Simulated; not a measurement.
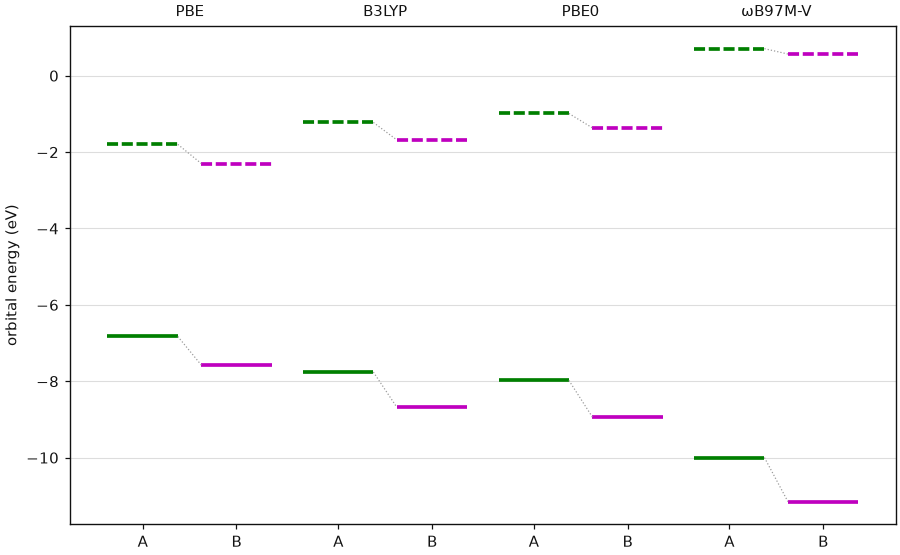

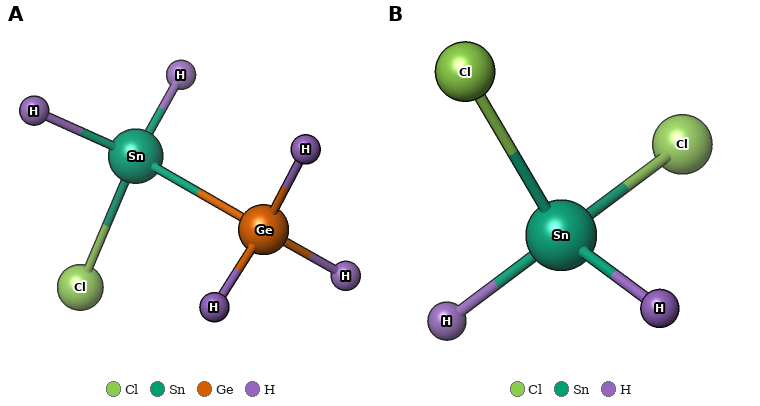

One change: A, SnGeH₅Cl (SMILES [Cl][SnH2][GeH3]), becomes B, SnH₂Cl₂ (SMILES [Cl][SnH2][Cl]). GeH₃ on Sn is replaced by Cl. HOMO (solid) and LUMO (dashed) computed in def2-TZVPP at PBE0-D4/def2-TZVP geometries, both minima by their frequencies, gas phase. Empty levels above zero depend strongly on the basis.

What does the change do to HOMO and LUMO?

Answer. PBE: the HOMO falls by 0.75 eV, the LUMO falls by 0.50 eV, and the separation goes from 5.03 to 5.28 eV. B3LYP: the HOMO falls by 0.92 eV, the LUMO falls by 0.46 eV, and the separation goes from 6.54 to 7.00 eV. PBE0: the HOMO falls by 0.96 eV, the LUMO falls by 0.38 eV, and the separation goes from 6.99 to 7.57 eV. ωB97M-V: the HOMO falls by 1.15 eV, the LUMO falls by 0.14 eV, and the separation goes from 10.71 to 11.72 eV.

Do the functionals agree on the effect?

Answer. They agree on the direction for both levels; the HOMO shift lies between −1.15 and −0.75 eV and the LUMO shift between −0.50 and −0.14 eV, while the separations themselves differ by up to 6.4 eV between functionals.

Note: core potentials past krypton; spin-orbit coupling is left out, and with Sn it can shift these values.
